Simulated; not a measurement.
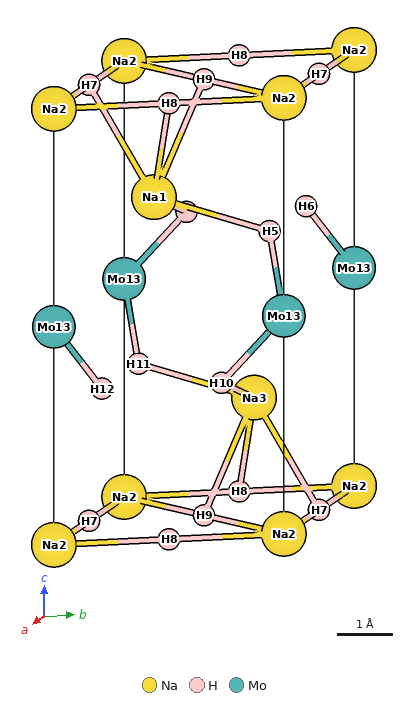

The input geometry (ball-and-stick view of the cell of the calculation, seen slightly off an axis; atoms are numbered from 1 in the order of the input).

Run report: Na$_{3}$MoH$_{9}$, geometry relaxation (part 1 of 3)

The run: geometry relaxation of Na$_{3}$MoH$_{9}$ (P-3m1, 13 atoms in the cell). Method and program: DFT PBE, scalar-relativistic, plane waves, PAW, spin-polarised.

The structure was made by a generator, so it may or may not be a known phase. Figures and captions count atoms from 1; the log counts them from 0 in places.

The input:
```yaml
crystal:
  lattice:
    - [4.3573730222, 0.0, 0.0]
    - [-2.1786865111, 3.773595731, 0.0]
    - [0.0, 0.0, 8.2516909401]
  atoms:
    - { symbol: Na, position: [0.6666666667, 0.3333333333, 0.7524182954] }
    - { symbol: Na, position: [0.0, 0.0, 0.0] }
    - { symbol: Na, position: [0.3333333333, 0.6666666667, 0.2475817046] }
    - { symbol: H, position: [0.1600366044, 0.3200732088, 0.6632294505] }
    - { symbol: H, position: [0.6799267912, 0.8399633956, 0.6632294505] }
    - { symbol: H, position: [0.1600366044, 0.8399633956, 0.6632294505] }
    - { symbol: H, position: [0.5, 0.0, 0.0], spin: -0.21 }
    - { symbol: H, position: [0.0, 0.5, 0.0], spin: -0.21 }
    - { symbol: H, position: [0.5, 0.5, 0.0], spin: -0.21 }
    - { symbol: H, position: [0.8399633956, 0.6799267912, 0.3367705495] }
    - { symbol: H, position: [0.3200732088, 0.1600366044, 0.3367705495] }
    - { symbol: H, position: [0.8399633956, 0.1600366044, 0.3367705495] }
    - { symbol: Mo, position: [0.0, 0.0, 0.5], spin: 0.94 }
basis:
  ecutwfc: 420
kpoints:
  mp_grid: { grid: [12, 12, 6] }
hamiltonian:
  xc: pbe
scf:
  occupations: { method: gaussian, width: 0.1 }
output:
  forces: true
  stress: true
  eigenvalues: true
  populations: true
  write_density: true
  write_potential: true
  elf: true
  volumetric_format: npy
magnetization:
  spin_polarized: true
relax:
  adjacent_minimum: "off"
  f_tol: 0.01
  max_steps: 80
  cell: { stress_tol: 0.05 }
```

Run on 1 thread of Arm Neoverse V2, 24 GiB of memory available, shared host.

Command:
```bash
dft run input.yaml --threads 1 --pin off --max-ram 2560MiB --backend cpu --events-out ev --progress --plain --runs-dir out
```

Output:
```
Engine: dft, aarch64-unknown-linux-gnu
Pseudopotentials: kind: paw
Pseudopotential: Na, paw, valence charge 9, recommended cutoff 420 eV (normal), Na.paw
Pseudopotential: H, paw, valence charge 1, recommended cutoff 420 eV (normal), H.paw
Pseudopotential: Mo, paw, valence charge 14, recommended cutoff 420 eV (normal), Mo.paw
Functional definition: PBE
  parameter kappa = 0.804
  parameter beta = 0.06672455060314922
  exchange = pbe_x(kappa = kappa, mu = beta*pi^2/3)
  correlation = pbe_c(beta = beta)
Crystal: 13 atoms, lattice volume = 135.682 Å³
Basis set: ecut = 420 eV, 2661 PW (Γ), exchange–correlation on 60×60×120 points (8 copies of the dense FFT grid, shifted against one another)
Bands: 39, of which v1, the nominal top of the filled ones, is band 25 counted from 1 (24 counted from 0)
Symmetry: 12 space group operations
Space group: P-3m1 (ITA 164), of the structure as read, at distance tolerance 5.1e-5 Å
Magnetic group: BNS 164.85 (UNI 1315), of the structure as read, at distance tolerance 5.1e-5 Å
k-points: 100 of 864
Non-local potential: Na, projectors of the file, l = 0: 3, l = 1: 2, l = 2: 1
Non-local potential: H, projectors of the file, l = 0: 2, l = 1: 1
Non-local potential: Mo, projectors of the file, l = 0: 3, l = 1: 2, l = 2: 2, l = 3: 1
PAW form: soft (Blöchl's): semilocal exchange-correlation on the pseudo side does not see the compensation charge
PAW one-centre angular grid: Na, 110 points (default); XC on 64 Gauss nodes
PAW one-centre angular grid: H, 110 points (default); XC on 64 Gauss nodes
PAW one-centre angular grid: Mo, 590 points (default); XC on 64 Gauss nodes
Initial density: superposition of atomic densities (chi_scale 0.1, normalization cell, long waves kept (reshape's long-wave potential 0.22 eV rms))
Starting moments: Σ|m| = 1.57 μB on 4 of 13 sites
Initial wavefunctions: pseudopotential atomic-orbital guess
Functional: x = pbe(κ = 0.804, μ = 0.2195149727645171), c = pbe(β = 0.06672455060314922)
SCF iter   1: F=—  HF=-9556.786529 eV  |F-HF|=—  |Δ(HF+E_count)|=         —  Δρ=7.16e-2 (↑7.16e-2 ↓5.75e-2)  dr2=6.34e1  dr2_m=1.24e-1  M=0.251 μB ∫|m|=0.688 μB  β_m=0.30  ethr=3.10e-3  ⟨swp⟩=6.7  Hψ=32281  notcnv=0  defer=245
Mixer restart at iter 1: flushing history
preconditioner: auto → Kerker (q_TF=auto, 2.310 Å⁻¹)  [metal: Δε(μ)=0.003 eV  Ē_g=9.151 eV  σ=0.100 eV  W_gap=0.02  n_scr=36 (ndim 8)  ℏωp=13.5 eV  f_vac=0.000  D(μ)=2.53/eV (n_scr^D=22)]
spin=Collinear: Kerker preconditioning applied to the charge; magnetization (m = ρ↑ − ρ↓) channel mixes plain (no charge-response kernel on spin).
SCF iter   2: F=—  HF=-9553.993520 eV  |F-HF|=—  |Δ(HF+E_count)|=    2.79e0  Δρ=4.58e-2 (↑4.58e-2 ↓4.02e-2)  dr2=3.61e1  dr2_m=3.28e-2  M=0.321 μB ∫|m|=0.865 μB  β_m=0.61  ethr=3.10e-3  ⟨swp⟩=2.8  Hψ=16390  notcnv=0  defer=1434
SCF iter   3: F=—  HF=-9550.820051 eV  |F-HF|=—  |Δ(HF+E_count)|=    3.17e0  Δρ=3.51e-2 (↑3.51e-2 ↓3.28e-2)  dr2=1.64e1  dr2_m=6.19e-2  M=0.908 μB ∫|m|=1.005 μB  β_m=0.62  ethr=3.10e-3  ⟨swp⟩=3.9  Hψ=18226  notcnv=0  defer=1329
SCF iter   4: F=—  HF=-9550.764921 eV  |F-HF|=—  |Δ(HF+E_count)|=   5.51e-2  Δρ=1.92e-2 (↑1.92e-2 ↓1.77e-2)  dr2=5.37e0  dr2_m=2.15e-2  M=0.764 μB ∫|m|=0.986 μB  β_m=0.81  ethr=3.10e-3  ⟨swp⟩=2.4  Hψ=11753  notcnv=0  defer=1235
SCF iter   5: F=—  HF=-9551.001535 eV  |F-HF|=—  |Δ(HF+E_count)|=   2.37e-1  Δρ=5.16e-3 (↑5.16e-3 ↓3.18e-3)  dr2=1.69e-1  dr2_m=5.13e-3  M=0.602 μB ∫|m|=1.212 μB  β_m=0.90  ethr=3.10e-3  ⟨swp⟩=2.1  Hψ=10813  notcnv=0  defer=1276
SCF iter   6: F=—  HF=-9551.098284 eV  |F-HF|=—  |Δ(HF+E_count)|=         —  Δρ=9.95e-3 (↑6.77e-3 ↓9.95e-3)  dr2=2.47e-1  dr2_m=7.98e-2  M=1.107 μB ∫|m|=1.831 μB  β_m=0.90  ethr=3.37e-4  ⟨swp⟩=2.1  Hψ=14838  notcnv=0  defer=1206
Mixer restart at iter 6: flushing history
SCF iter   7: F=—  HF=-9551.121919 eV  |F-HF|=—  |Δ(HF+E_count)|=   2.36e-2  Δρ=8.76e-3 (↑8.76e-3 ↓6.48e-3)  dr2=1.73e-1  dr2_m=5.49e-2  M=1.557 μB ∫|m|=2.240 μB  β_m=0.95  ethr=3.37e-4  ⟨swp⟩=2.0  Hψ=12450  notcnv=0  defer=1183
SCF iter   8: F=—  HF=-9551.134310 eV  |F-HF|=—  |Δ(HF+E_count)|=   1.24e-2  Δρ=3.96e-3 (↑2.90e-3 ↓3.96e-3)  dr2=1.62e-1  dr2_m=6.33e-3  M=1.572 μB ∫|m|=2.424 μB  β_m=0.93  ethr=3.37e-4  ⟨swp⟩=1.7  Hψ=9450  notcnv=0  defer=1195
SCF iter   9: F=—  HF=-9551.134167 eV  |F-HF|=—  |Δ(HF+E_count)|=   1.44e-4  Δρ=2.11e-3 (↑2.11e-3 ↓1.17e-3)  dr2=6.10e-3  dr2_m=2.31e-3  M=1.723 μB ∫|m|=2.663 μB  β_m=0.94  ethr=3.24e-4  ⟨swp⟩=1.5  Hψ=9173  notcnv=0  defer=1197
SCF iter  10: F=—  HF=-9551.135600 eV  |F-HF|=—  |Δ(HF+E_count)|=   1.43e-3  Δρ=7.36e-4 (↑7.36e-4 ↓6.13e-4)  dr2=8.37e-4  dr2_m=4.65e-4  M=1.669 μB ∫|m|=2.676 μB  β_m=0.97  ethr=1.22e-5  ⟨swp⟩=1.8  Hψ=10270  notcnv=0  defer=1194
SCF iter  11: F=—  HF=-9551.137496 eV  |F-HF|=—  |Δ(HF+E_count)|=   1.90e-3  Δρ=7.09e-4 (↑4.41e-4 ↓7.09e-4)  dr2=8.34e-4  dr2_m=3.85e-4  M=1.609 μB ∫|m|=2.770 μB  β_m=0.98  ethr=1.67e-6  ⟨swp⟩=2.0  Hψ=12261  notcnv=0  defer=1196
SCF iter  12: F=—  HF=-9551.140498 eV  |F-HF|=—  |Δ(HF+E_count)|=   3.00e-3  Δρ=8.74e-4 (↑5.08e-4 ↓8.74e-4)  dr2=8.23e-4  dr2_m=5.63e-4  M=1.490 μB ∫|m|=2.906 μB  β_m=0.99  ethr=1.67e-6  ⟨swp⟩=2.3  Hψ=12088  notcnv=0  defer=1198
SCF iter  13: F=—  HF=-9551.144009 eV  |F-HF|=—  |Δ(HF+E_count)|=   3.51e-3  Δρ=1.06e-3 (↑3.82e-4 ↓1.06e-3)  dr2=4.90e-3  dr2_m=5.15e-4  M=1.353 μB ∫|m|=3.021 μB  β_m=0.10  ethr=1.65e-6  ⟨swp⟩=2.0  Hψ=12522  notcnv=0  defer=1192  recentre
SCF iter  14: F=—  HF=-9551.142119 eV  |F-HF|=—  |Δ(HF+E_count)|=   1.89e-3  Δρ=6.75e-4 (↑6.75e-4 ↓4.24e-4)  dr2=3.42e-4  dr2_m=3.62e-4  M=1.453 μB ∫|m|=2.955 μB  β_m=0.91  ethr=1.65e-6  ⟨swp⟩=2.0  Hψ=9529  notcnv=0  defer=1184
SCF iter  15: F=—  HF=-9551.144471 eV  |F-HF|=—  |Δ(HF+E_count)|=   2.35e-3  Δρ=1.15e-3 (↑1.15e-3 ↓7.60e-4)  dr2=1.74e-2  dr2_m=3.97e-4  M=1.226 μB ∫|m|=3.120 μB  β_m=0.49  ethr=6.85e-7  ⟨swp⟩=2.7  Hψ=12825  notcnv=0  defer=1180  recentre
SCF iter  16: F=—  HF=-9551.144634 eV  |F-HF|=—  |Δ(HF+E_count)|=   1.63e-4  Δρ=3.48e-4 (↑3.48e-4 ↓2.52e-4)  dr2=2.25e-3  dr2_m=3.24e-5  M=1.305 μB ∫|m|=3.070 μB  β_m=0.62  ethr=6.85e-7  ⟨swp⟩=2.0  Hψ=10341  notcnv=0  defer=1173
SCF iter  17: F=—  HF=-9551.143232 eV  |F-HF|=—  |Δ(HF+E_count)|=   1.40e-3  Δρ=8.43e-4 (↑8.43e-4 ↓2.00e-4)  dr2=5.91e-3  dr2_m=2.29e-4  M=1.236 μB ∫|m|=3.120 μB  β_m=0.36  ethr=6.85e-7  ⟨swp⟩=2.1  Hψ=9615  notcnv=0  defer=1174  recentre
SCF iter  18: F=—  HF=-9551.144475 eV  |F-HF|=—  |Δ(HF+E_count)|=   1.24e-3  Δρ=1.80e-4 (↑1.80e-4 ↓1.14e-4)  dr2=1.55e-5  dr2_m=2.59e-5  M=1.358 μB ∫|m|=3.040 μB  β_m=0.68  ethr=6.85e-7  ⟨swp⟩=2.2  Hψ=10585  notcnv=0  defer=1173
SCF iter  19: F=—  HF=-9551.144623 eV  |F-HF|=—  |Δ(HF+E_count)|=   1.48e-4  Δρ=3.96e-5 (↑3.96e-5 ↓1.92e-5)  dr2=2.63e-6  dr2_m=7.54e-7  M=1.342 μB ∫|m|=3.053 μB  β_m=0.84  ethr=3.10e-8  ⟨swp⟩=2.7  Hψ=11677  notcnv=0  defer=1172
SCF iter  20: F=—  HF=-9551.144627 eV  |F-HF|=—  |Δ(HF+E_count)|=   4.25e-6  Δρ=2.83e-5 (↑2.83e-5 ↓1.06e-5)  dr2=6.64e-6  dr2_m=3.05e-7  M=1.336 μB ∫|m|=3.056 μB  β_m=0.84  ethr=5.26e-9  ⟨swp⟩=2.0  Hψ=12519  notcnv=0  defer=1172
SCF iter  21: F=—  HF=-9551.144625 eV  |F-HF|=—  |Δ(HF+E_count)|=   1.90e-6  Δρ=2.44e-5 (↑2.44e-5 ↓1.37e-5)  dr2=1.14e-6  dr2_m=4.27e-7  M=1.341 μB ∫|m|=3.053 μB  β_m=0.92  ethr=5.26e-9  ⟨swp⟩=2.0  Hψ=9546  notcnv=0  defer=1172
SCF iter  22: F=—  HF=-9551.144627 eV  |F-HF|=—  |Δ(HF+E_count)|=   2.13e-6  Δρ=5.11e-6 (↑5.11e-6 ↓3.15e-6)  dr2=2.61e-8  dr2_m=1.91e-8  M=1.339 μB ∫|m|=3.055 μB  β_m=0.93  ethr=2.28e-9  ⟨swp⟩=2.0  Hψ=9456  notcnv=0  defer=1172
SCF iter  23: F=-9551.144627 eV  HF=-9551.144627 eV  |F-HF|=5.42e-10  |Δ(HF+E_count)|=   9.00e-8  Δρ=1.10e-6 (↑1.10e-6 ↓6.52e-7)  dr2=2.96e-9  dr2_m=6.13e-10  M=1.338 μB ∫|m|=3.055 μB  ethr=5.22e-11  ⟨swp⟩=12.8  Hψ=53041  notcnv=0
SCF 1 converged in 23 iterations: F = -9551.144627 eV  dr2 = 2.96e-9
  greatest PAW one-centre occupation: 0.999 electrons in one spin orbital (limit 2), on the Na atom at site 1 (counted from 0), in its partial waves of l = 0
relax step   1: F+E_penalty+E_count = -9551.14462735 eV  Δ(F+E_penalty+E_count) = +0.000e0 eV  max|allowed force component| = 7.629e-2 eV/Å  Δτ_max = 0.0000 Å  P = +2.070 GPa  Ω = 135.682 Å³  (23 SCF iters, dr2 threshold 1.00e-7 eV, accepted)
Crystal: 13 atoms, lattice volume = 147.075 Å³
Basis set: ecut = 420 eV, 2913 PW (Γ), exchange–correlation on 60×60×120 points (8 copies of the dense FFT grid, shifted against one another)
Initial density: handed on by an earlier stage of this run
Starting moments: Σ|m| = 1.57 μB on 4 of 13 sites; this step starts from the density that it was given
Initial wavefunctions: those handed on with the density
iter 1 solved again at ethr=2.62e-3 eV; its pass at ethr=3.10e-3 eV (dr2=1.31e0 eV) is discarded
SCF iter   1: F=—  HF=-9551.333203 eV  |F-HF|=—  |Δ(HF+E_count)|=         —  Δρ=1.16e-2 (↑1.16e-2 ↓8.59e-3)  dr2=1.31e0  dr2_m=6.91e-2  M=1.981 μB ∫|m|=3.349 μB  β_m=0.30  ethr=2.62e-3  ⟨swp⟩=1.8  Hψ=35731  notcnv=0
preconditioner: auto → Kerker (q_TF=auto, 2.279 Å⁻¹)  [metal: Δε(μ)=0.002 eV  Ē_g=8.459 eV  σ=0.100 eV  W_gap=0.01  n_scr=34 (ndim 8)  ℏωp=13.0 eV  f_vac=0.006  D(μ)=7.92/eV (n_scr^D=68)]
spin=Collinear: Kerker preconditioning applied to the charge; magnetization (m = ρ↑ − ρ↓) channel mixes plain (no charge-response kernel on spin).
SCF iter   2: F=—  HF=-9551.259354 eV  |F-HF|=—  |Δ(HF+E_count)|=   7.38e-2  Δρ=5.35e-3 (↑5.35e-3 ↓3.47e-3)  dr2=2.51e-1  dr2_m=1.29e-2  M=1.744 μB ∫|m|=3.356 μB  β_m=0.41  ethr=2.62e-3  ⟨swp⟩=1.0  Hψ=7800  notcnv=0
SCF iter   3: F=—  HF=-9551.229490 eV  |F-HF|=—  |Δ(HF+E_count)|=   2.99e-2  Δρ=2.15e-3 (↑1.56e-3 ↓2.15e-3)  dr2=1.24e-2  dr2_m=1.85e-3  M=1.518 μB ∫|m|=3.342 μB  β_m=0.66  ethr=5.02e-4  ⟨swp⟩=1.7  Hψ=9356  notcnv=0  defer=39
SCF iter   4: F=—  HF=-9551.243363 eV  |F-HF|=—  |Δ(HF+E_count)|=   1.39e-2  Δρ=1.44e-3 (↑1.44e-3 ↓1.19e-3)  dr2=9.11e-3  dr2_m=1.37e-3  M=1.408 μB ∫|m|=3.327 μB  β_m=0.83  ethr=2.48e-5  ⟨swp⟩=2.1  Hψ=12584  notcnv=0  defer=80
SCF iter   5: F=—  HF=-9551.246591 eV  |F-HF|=—  |Δ(HF+E_count)|=   3.23e-3  Δρ=4.25e-4 (↑3.25e-4 ↓4.25e-4)  dr2=8.11e-4  dr2_m=1.29e-4  M=1.372 μB ∫|m|=3.341 μB  β_m=0.91  ethr=1.82e-5  ⟨swp⟩=2.0  Hψ=10942  notcnv=0  defer=313
SCF iter   6: F=—  HF=-9551.246861 eV  |F-HF|=—  |Δ(HF+E_count)|=   2.70e-4  Δρ=2.67e-4 (↑2.67e-4 ↓6.74e-5)  dr2=2.07e-4  dr2_m=2.45e-5  M=1.362 μB ∫|m|=3.359 μB  β_m=0.96  ethr=1.62e-6  ⟨swp⟩=2.0  Hψ=9620  notcnv=0  defer=479
SCF iter   7: F=—  HF=-9551.246941 eV  |F-HF|=—  |Δ(HF+E_count)|=   8.06e-5  Δρ=1.52e-4 (↑1.00e-4 ↓1.52e-4)  dr2=1.90e-4  dr2_m=1.37e-5  M=1.347 μB ∫|m|=3.366 μB  β_m=0.98  ethr=4.13e-7  ⟨swp⟩=2.0  Hψ=12033  notcnv=0  defer=458
SCF iter   8: F=—  HF=-9551.246952 eV  |F-HF|=—  |Δ(HF+E_count)|=   1.10e-5  Δρ=1.13e-4 (↑9.02e-5 ↓1.13e-4)  dr2=1.34e-4  dr2_m=7.86e-6  M=1.345 μB ∫|m|=3.369 μB  β_m=0.89  ethr=3.80e-7  ⟨swp⟩=1.0  Hψ=7812  notcnv=0  defer=467
SCF iter   9: F=—  HF=-9551.246950 eV  |F-HF|=—  |Δ(HF+E_count)|=   2.55e-6  Δρ=3.01e-5 (↑2.85e-5 ↓3.01e-5)  dr2=1.19e-5  dr2_m=6.28e-7  M=1.345 μB ∫|m|=3.371 μB  β_m=0.78  ethr=2.68e-7  ⟨swp⟩=1.0  Hψ=7816  notcnv=0  defer=485
SCF iter  10: F=—  HF=-9551.246949 eV  |F-HF|=—  |Δ(HF+E_count)|=   4.30e-7  Δρ=7.89e-6 (↑7.89e-6 ↓3.27e-6)  dr2=2.01e-7  dr2_m=1.71e-8  M=1.346 μB ∫|m|=3.372 μB  β_m=0.83  ethr=2.38e-8  ⟨swp⟩=1.0  Hψ=7821  notcnv=0  defer=487
SCF iter  11: F=-9551.246949 eV  HF=-9551.246949 eV  |F-HF|=2.46e-7  |Δ(HF+E_count)|=   2.77e-8  Δρ=5.26e-6 (↑5.26e-6 ↓3.03e-6)  dr2=2.87e-7  dr2_m=9.88e-9  M=1.346 μB ∫|m|=3.372 μB  ethr=4.01e-10  ⟨swp⟩=10.5  Hψ=51785  notcnv=0
SCF 2 converged in 11 iterations: F = -9551.246949 eV  dr2 = 2.87e-7
relax step   2: F+E_penalty+E_count = -9551.24694908 eV  Δ(F+E_penalty+E_count) = -1.023e-1 eV  max|allowed force component| = 9.271e-2 eV/Å  Δτ_max = 0.0197 Å  P = -0.203 GPa  Ω = 147.075 Å³  energy of the carried Pulay correction = -8.781e-3 eV  (11 SCF iters, dr2 threshold 1.30e-6 eV, accepted)
[... from here on the SCF iterations and repeated set-up lines of each step are left out, up to the last step ...]
SCF 3 converged in 10 iterations: F = -9551.284281 eV  dr2 = 1.65e-7
relax step   3: F+E_penalty+E_count = -9551.28428062 eV  Δ(F+E_penalty+E_count) = -3.733e-2 eV  max|allowed force component| = 2.033e-2 eV/Å  Δτ_max = 0.0923 Å  P = -0.307 GPa  Ω = 146.925 Å³  energy of the carried Pulay correction = -8.670e-3 eV  (10 SCF iters, dr2 threshold 1.30e-6 eV, accepted)
SCF 4 converged in 61 iterations: F = -9551.331734 eV  dr2 = 9.75e-9
relax step   4: F+E_penalty+E_count = -9551.33173417 eV  Δ(F+E_penalty+E_count) = -4.745e-2 eV  max|allowed force component| = 3.472e-2 eV/Å  Δτ_max = 0.0726 Å  P = -0.125 GPa  Ω = 144.605 Å³  energy of the carried Pulay correction = -6.937e-3 eV  (61 SCF iters, dr2 threshold 1.30e-6 eV, accepted)
SCF 5 converged in 13 iterations: F = -9551.359763 eV  dr2 = 1.27e-9
relax step   5: F+E_penalty+E_count = -9551.35976328 eV  Δ(F+E_penalty+E_count) = -2.803e-2 eV  max|allowed force component| = 9.326e-2 eV/Å  Δτ_max = 0.0482 Å  P = +0.131 GPa  Ω = 140.337 Å³  energy of the carried Pulay correction = -3.675e-3 eV  (13 SCF iters, dr2 threshold 5.51e-7 eV, accepted)
SCF 6 converged in 12 iterations: F = -9551.348158 eV  dr2 = 3.04e-7
relax step   6: F+E_penalty+E_count = -9551.34815773 eV  Δ(F+E_penalty+E_count) = +1.161e-2 eV  max|allowed force component| = 4.328e-2 eV/Å  Δτ_max = 0.1691 Å  P = +0.284 GPa  Ω = 138.373 Å³  energy of the carried Pulay correction = -2.139e-3 eV  (12 SCF iters, dr2 threshold 5.44e-7 eV, rejected (line search))
SCF 7 converged in 16 iterations: F = -9551.367090 eV  dr2 = 9.69e-12
relax step   7: F+E_penalty+E_count = -9551.36708997 eV  Δ(F+E_penalty+E_count) = -7.327e-3 eV  max|allowed force component| = 1.475e-2 eV/Å  Δτ_max = 0.0756 Å  P = -0.015 GPa  Ω = 140.503 Å³  energy of the carried Pulay correction = -3.804e-3 eV  (16 SCF iters, accepted)
SCF 8 converged in 11 iterations: F = -9551.367026 eV  dr2 = 1.09e-8
relax step   8: F+E_penalty+E_count = -9551.36702588 eV  Δ(F+E_penalty+E_count) = +6.409e-5 eV  max|allowed force component| = 1.711e-2 eV/Å  Δτ_max = 0.0140 Å  P = +0.098 GPa  Ω = 140.780 Å³  energy of the carried Pulay correction = -4.018e-3 eV  (11 SCF iters, dr2 threshold 1.36e-8 eV, accepted)
SCF 9 converged in 10 iterations: F = -9551.367149 eV  dr2 = 3.30e-8
```

Timing: the PBE cell relaxation behind this (13 atoms in its input) took 24 min of wall time on one thread of Arm Neoverse V2. The machine was shared, so the time is rough. The program was a development build.
